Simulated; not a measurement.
# CHGeLiO: what the fields show

```csv
atom,x (Å),y (Å),z (Å)
C,0.6054,-2.8927,1.5760
Ge,-0.8517,-2.5998,0.3390
Li,0.1041,-4.8113,-0.1086
O,1.4855,-2.8688,2.3377
H,-1.3522,-4.0514,0.9675
```

Geometry: B3LYP-D3(BJ)/def2-SVP.

Computed with an electronic-structure code, isolated molecule in a Gaussian basis; Kohn-Sham density functional theory, functional PBE0.

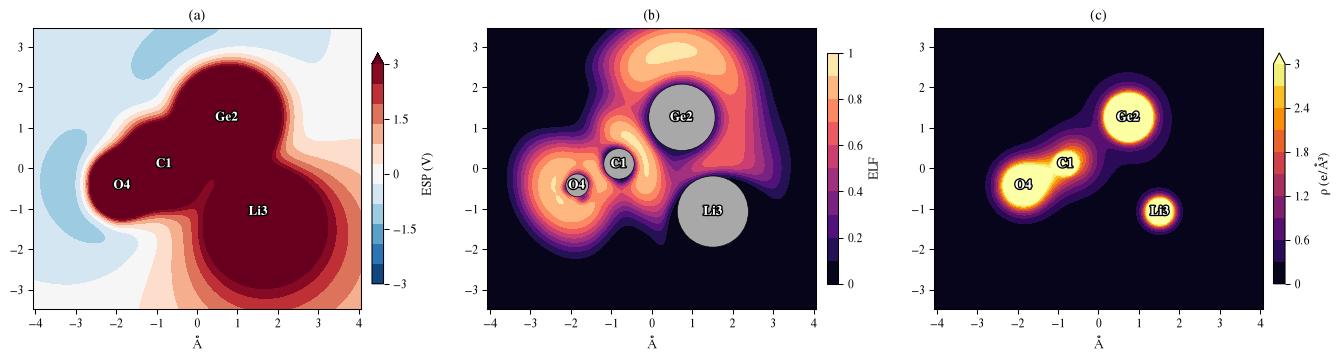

Figure 1. (a) electrostatic potential; (b) electron localisation function; (c) electron density on the plane of atoms C1, Ge2 and Li3. Grey discs cover the atomic cores in the ELF map.

What does the map show?

Answer. The plane passes through C, Ge, Li and O nuclei. C–O (1.16 Å): ρ is about 3.8 e/Å³ halfway; the ELF peaks at about 0.85 between the atoms; a multiple bond. C–Ge (1.93 Å): the density is about 0.74 e/Å³ at the midpoint; the ELF peaks at about 0.90 in the valence shell of C, 0.6 Å from its nucleus, and is about 0.40 at the midpoint. Li–Ge (2.45 Å): ρ at the midpoint is about 0.27 e/Å³; the ELF reaches about 0.55 near the midpoint. The ELF also peaks beside O4, away from the bonds: lone-pair regions. Outside the dense part of the molecule the potential is most negative (−1.1 V) near O4.

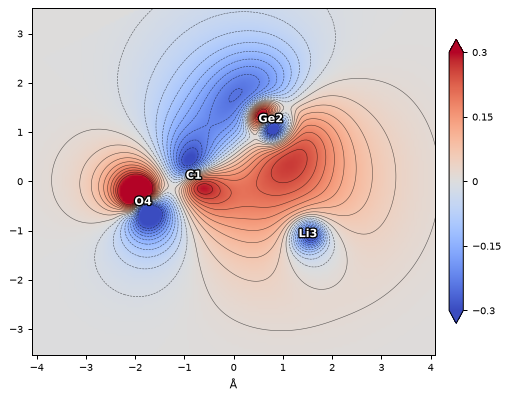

Figure 2. The HOMO on the plane of atoms C1, Ge2 and Li3 (values in Å⁻³ᐟ²; the overall sign is arbitrary).

What is the character of this orbital?

Answer. Its weight (Hirshfeld) is mainly on Ge2 (about 55 %), C1 (about 20 %), Li3 (about 10 %) and O4 (about 10 %). Its energy is −4.92 eV.

The run behind this (5 atoms in its input) took 16 s of wall time on one thread of AMD EPYC (Zen 3). The command was `dft run input.yaml --threads 1 --pin off --max-ram 2610MiB --events-out events.jsonl --progress --plain --runs-dir runs`. The host was shared with other jobs. The program was a development build.
